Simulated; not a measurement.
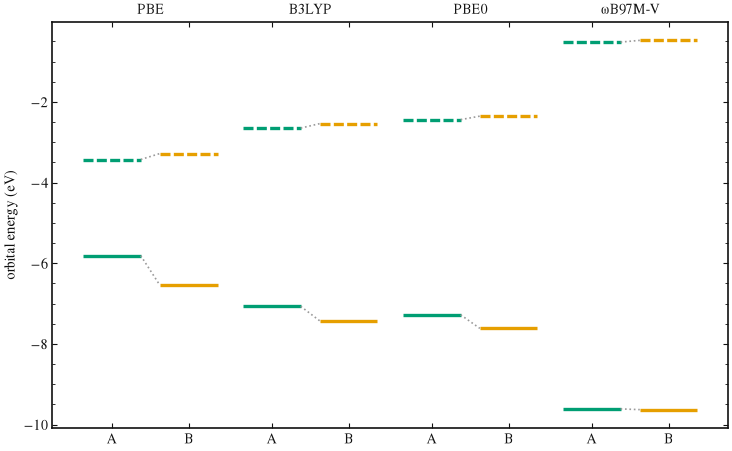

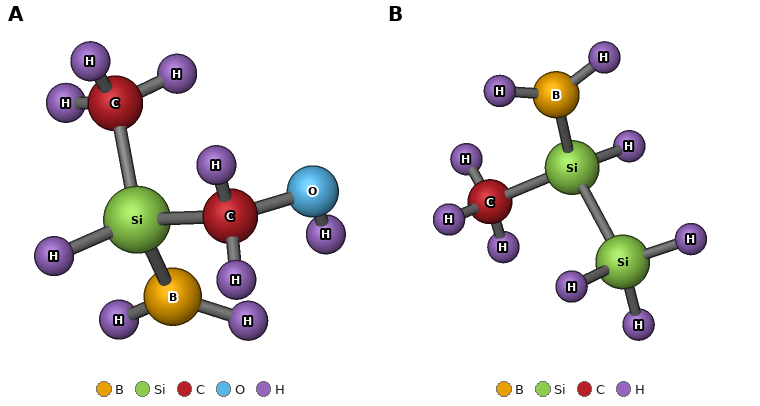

One change: A, C₂H₉BOSi (SMILES B[Si@H](C)CO), becomes B, CH₉BSi₂ (SMILES B[Si@H](C)[SiH3]). CH₃O (bound through C) on Si is replaced by SiH₃. HOMO (solid) and LUMO (dashed) computed in def2-TZVPP at PBE0-D4/def2-TZVP geometries, both minima by their frequencies, gas phase.

What does the change do to HOMO and LUMO?

Answer. PBE: the HOMO falls by 0.74 eV, the LUMO rises by 0.15 eV, and the separation goes from 2.38 to 3.27 eV. B3LYP: the HOMO falls by 0.36 eV, the LUMO rises by 0.11 eV, and the separation goes from 4.42 to 4.89 eV. PBE0: the HOMO falls by 0.34 eV, the LUMO rises by 0.09 eV, and the separation goes from 4.84 to 5.26 eV. ωB97M-V: the HOMO falls by 0.02 eV, the LUMO rises by 0.04 eV, and the separation goes from 9.09 to 9.15 eV.

Do the functionals agree on the effect?

Answer. They agree on the direction for both levels; the HOMO shift lies between −0.74 and −0.02 eV and the LUMO shift between 0.04 and 0.15 eV, while the separations themselves differ by up to 6.7 eV between functionals.

Known limits of this run: one conformer of each flexible molecule.
